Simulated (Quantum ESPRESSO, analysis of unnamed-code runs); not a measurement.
# GaN (F-43m):H_i (0), modes by finite differences (Quantum ESPRESSO), part 2 of 2

Aim: the highest vibrational modes at H_i in GaN (F-43m), charge 0, from forces under small displacements. Model: a cell of 54 host atoms with 1 H put in.

Quantum ESPRESSO 7.5; Quantum ESPRESSO plane-wave DFT, PBE, GBRV 1.5 PBE potentials; relaxation and finite-displacement force constants of a defect supercell.

So far: The starting structure; Relaxation.

**3. Displaced atoms**

Level of this step: Quantum ESPRESSO plane-wave DFT, PBE, GBRV 1.5 PBE potentials; single point of a defect supercell with one atom displaced (Quantum ESPRESSO).

Forces at +u and −u give one row of force constants by a central difference; the threshold is tighter, since small differences of forces are read.

6 atoms, the light atom and those nearest to it (Ga27, N28, Ga29, Ga33, Ga45 and H55) are moved by ±0.015 Å along x, y and z, one at a time: 36 runs. The first:

pw.in reads:

```
&CONTROL
  calculation = 'scf'
  prefix = 'pwscf'
  outdir = './tmp'
  pseudo_dir = './pseudo'
  tprnfor = .true.
  disk_io = 'low'
/
&SYSTEM
  ibrav = 0
  A = 9.63996584
  nat = 55
  ntyp = 3
  ecutwfc = 45
  ecutrho = 360
  nbnd = 333
  occupations = 'smearing'
  smearing = 'fd'
  degauss = 0.00073499
  nspin = 2
  starting_magnetization(1) = 0.0263
  starting_magnetization(2) = 0.1
  starting_magnetization(3) = 0.5
  tot_magnetization = 1
  nosym = .true.
/
&ELECTRONS
  conv_thr = 1d-09
  electron_maxstep = 100
  mixing_beta = 0.3
  startingpot = 'file'
  startingwfc = 'file'
/
ATOMIC_SPECIES
Ga    69.7230 ga_pbe_v1.4.uspp.F.UPF
N     14.0070 n_pbe_v1.2.uspp.F.UPF
H      1.0080 h_pbe_v1.4.uspp.F.UPF
CELL_PARAMETERS alat
   0.0000000000    0.7071067810    0.7071067810
   0.7071067810    0.0000000000    0.7071067810
   0.7071067810    0.7071067810    0.0000000000
ATOMIC_POSITIONS alat
Ga    -0.0001793552   -0.0008887173    0.0002647897
N      0.1183427334    0.1165792042    0.1187284023
[... 13 atom lines left out ...]
N      0.8271850925    0.3507110575    0.5896582829
[... 11 atom lines left out ...]
N      0.5695865840    0.6084993697    0.5690529799
[... 3 atom lines left out ...]
N      0.5886746345    0.3504469271    0.8280727006
Ga     0.7394711932    0.4382928220    0.7407904211
N      0.8274185531    0.5891554226    0.8280089086
[... 20 atom lines left out ...]
H      0.6325176983    0.5466502195    0.6263218757
K_POINTS gamma
```

Run with:

```sh
$ OMP_NUM_THREADS=1 mpirun -n 4 pw.x -in pw.in > pw.out
```

Log:

```text
[shortened: banners, details of potentials and solvers, and blank lines are left out]
[banner, memory and clock lines left out]
     gamma-point specific algorithms are used
     one sub-group per band group will be used
     bravais-lattice index     =            0
     lattice parameter (alat)  =      18.2169  a.u.
     unit-cell volume          =    4274.7241 (a.u.)^3
     number of atoms/cell      =           55
     number of atomic types    =            3
     number of electrons       =       649.00 (up: 325.00, down: 324.00)
     number of Kohn-Sham states=          333
     kinetic-energy cutoff     =      45.0000  Ry
     charge density cutoff     =     360.0000  Ry
     scf convergence threshold =      1.0E-09
     mixing beta               =       0.3000
     number of iterations used =            8  plain     mixing
     Exchange-correlation=  SLA  PW   PBX  PBC
                           (   1   4   3   4   0   0   0)
     crystal axes: (cart. coord. in units of alat)
[...]
total energy              =  -11760.38244473 Ry
     estimated scf accuracy    <       0.41910954 Ry
     total magnetization       =     1.00 Bohr mag/cell
[...]
iteration # 12     ecut=    45.00 Ry     beta= 0.30
[...]
k = 0.0000 0.0000 0.0000 ( 11038 PWs)   bands (ev):
   -83.3511 -83.0822 -83.0810 -82.3465 -82.3452 -82.3451 -82.3435 -82.3391
[...]
k = 0.0000 0.0000 0.0000 ( 11038 PWs)   bands (ev):
   -83.3417 -83.0779 -83.0766 -82.3458 -82.3443 -82.3442 -82.3428 -82.3382
[...]
the spin up/dw Fermi energies are    12.6310   11.8624 ev
!    total energy              =  -11760.30888847 Ry
     estimated scf accuracy    <          8.7E-10 Ry
[...]
total magnetization       =     1.00 Bohr mag/cell
     absolute magnetization    =     1.06 Bohr mag/cell
     convergence has been achieved in  12 iterations
     Forces acting on atoms (cartesian axes, Ry/au):
     atom    1 type  1   force =     0.00014214   -0.00002515   -0.00003947
[...]
Total force =     0.012304     Total SCF correction =     0.000140
```

Force on H55 when it is itself moved (eV/Å):

| move | Fx | Fy | Fz |
| --- | --- | --- | --- |
| −x | 0.2563 | -0.2462 | 0.2289 |
| +x | -0.2534 | 0.2324 | -0.2231 |
| −y | -0.2333 | 0.2463 | -0.2207 |
| +y | 0.2453 | -0.2498 | 0.2258 |
| −z | 0.2305 | -0.2284 | 0.2175 |
| +z | -0.2214 | 0.2181 | -0.2239 |

**4. The modes**

The force constants among the moved atoms are symmetrised, corrected on the diagonal by the sum over all atoms, weighted by the masses and diagonalised.

Frequencies (cm⁻¹): 120, 138, 163, 241, 245, 251, 268, 270, 271, 288, 292, 292, 440, 477, 502, 625, 630, 3651.

The highest, neighbours within 1.3 cm⁻¹ together:

| mode (cm⁻¹) | modes | mostly on | share |
| --- | --- | --- | --- |
| 3651 | 1 | H55 | 0.94 |
| 630 | 1 | N28 | 0.80 |
| 625 | 1 | N28 | 0.79 |
| 502 | 1 | N28 | 0.74 |
| 477 | 1 | H55 | 0.62 |
| 440 | 1 | H55 | 0.51 |
| 292 | 2 | 4 Ga atoms | 0.99 |
| 288 | 1 | 3 Ga atoms | 0.96 |

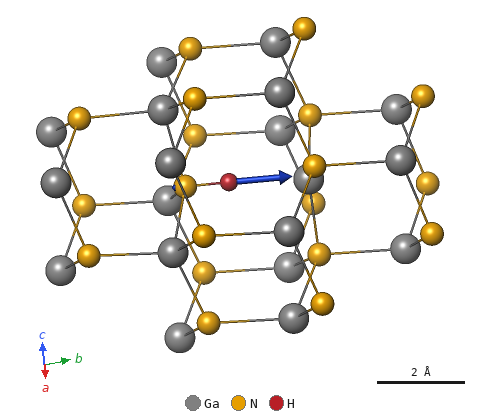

Displacements in the mode at 3651 cm⁻¹; arrows are exaggerated.

With one mass changed (modes that lie mostly on that atom and can be followed):

| atom | new mass (u) | mode (cm⁻¹) | with the new mass (cm⁻¹) | old over new |
| --- | --- | --- | --- | --- |
| H55 | 2.014 | 3651 | 2655 | 1.375 |

**5. Outcome**

- atoms displaced: 6
- highest modes: 3651, 630, 625, 502 cm⁻¹
- highest mode lies on: H55, share 0.94

What this shows: The highest mode lies at 3651 cm⁻¹, with a share of 0.94 on H55. In the relaxed cell the nearest neighbours of H55 are N28 at 1.01 Å, Ga33 at 1.84 Å and Ga29 at 2.36 Å. Whether the electrons beyond those of H⁺ bind to the hydrogen or fill the cell's lowest conduction state wasn't tested here. A mass of 2.01 u on H55 moves the 3651 cm⁻¹ mode to 2655 cm⁻¹, a ratio of 1.375 against 1.414 for the atom alone on a fixed wall. The host's spectrum isn't part of this session; modes inside it are discrete here only because the other atoms are held. Limits: harmonic modes at zero temperature, one cell at the zone centre, and PBE's own bond lengths, which move frequencies by a few per cent; hydrogen in a bridge or a short hydrogen bond is strongly anharmonic, and modes on the outer displaced atoms depend on the cut.

[Logs are printed without paths, hosts, clocks, repeated set-up lines and the standing remarks that a program may print on its own settings, such as how far it seeks lower states.]

[Hosts, paths, dates, database ids (printed as entryN), source tags and the programs' standing remarks are cut or masked in the printed files.]
